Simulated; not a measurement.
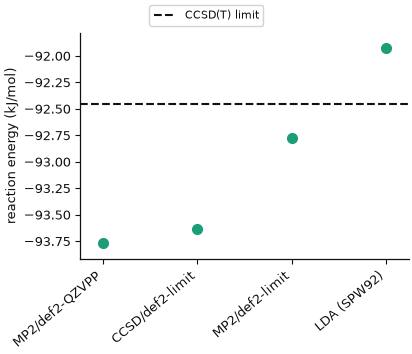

Electronic reaction energy of CH₆SSi₂ (C[SiH]1[SiH2]S1) + H₂O (O) → Si₂H₄SO (O[SiH]1[SiH2]S1) + CH₄ (C) (SMILES in brackets) at several levels (functionals in def2-TZVPP unless a basis is named), isolated molecules at PBE0-D4 triple-zeta geometries, minima by their frequencies, no zero-point or thermal terms. The line is frozen-core CCSD(T) at the basis limit (MP2 extrapolated from triple and quadruple zeta, plus CCSD(T) less MP2 in a smaller set). The distance of MP2/def2-QZVPP to the limit includes basis error.

> What range do the values span, the line included?

From −93.8 kJ/mol (MP2/def2-QZVPP) to −91.9 kJ/mol (LDA (SPW92)).

> Which level comes closest to the line (CCSD(T) limit), and which misses most?

Closest MP2/def2-limit (−92.8 kJ/mol), against −92.5 kJ/mol; farthest MP2/def2-QZVPP (−93.8 kJ/mol).
